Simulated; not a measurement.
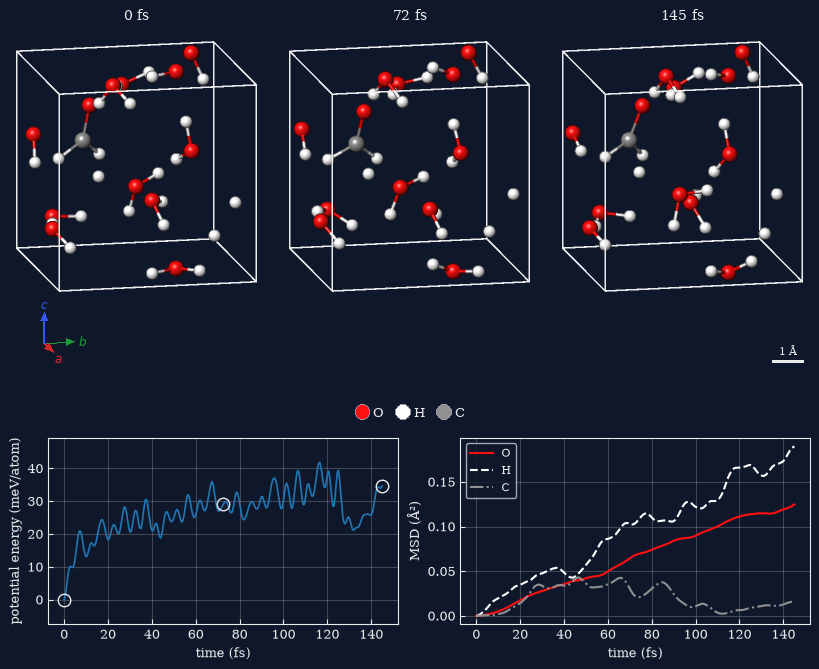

A Born-Oppenheimer molecular dynamics run of a periodic cell with 10 H2O + 1 H2CO at 1.208 g/cm³, 145 fs long. Frames and the history of the run. Style: ball-and-stick. Shown: the simulation cell, slightly off an axis.

The calculation used an electronic-structure code, DFT PBE, scalar-relativistic, plane waves, PAW. Run with plane-wave cutoff 420 eV; k-point mesh 1 × 1 × 1; Fermi-Dirac smearing 0.05 eV; low-accuracy preset; Langevin thermostat (NVT); set temperature 300 K; time step 0.5 fs; friction 0.02 per fs.

Question: What happens in this trajectory?

Answer: In the second half of the run the atoms are, in the root-mean-square, this far from where they began (common drift taken out): H 0.37 Å, O 0.31 Å, C 0.12 Å. The heavy atoms stay within a fraction of a molecule's size of their starting places; so short a run doesn't tell a liquid from a solid. The mean temperature in the second half is 320 K (standard deviation 61 K). The potential energy in the second half lies on average 30.5 meV per atom above the first frame.

Limits of the set-up: the program's low-accuracy preset was used; the periodic images lie only 6.6 Å apart, so the values are limited by the cell's size.

The PBE dynamics run behind this (34 atoms in its input) took 8.2 min of wall time on one thread of Intel Xeon Platinum 8259CL (Skylake/Cascade Lake), with a peak memory of 0.51 GiB. Command: `dft run input.yaml --threads 1 --pin off --max-ram 3072MiB --backend cpu --events-out ev --progress --plain --runs-dir out`. The host was shared, so the time is rough. The program was a development build.
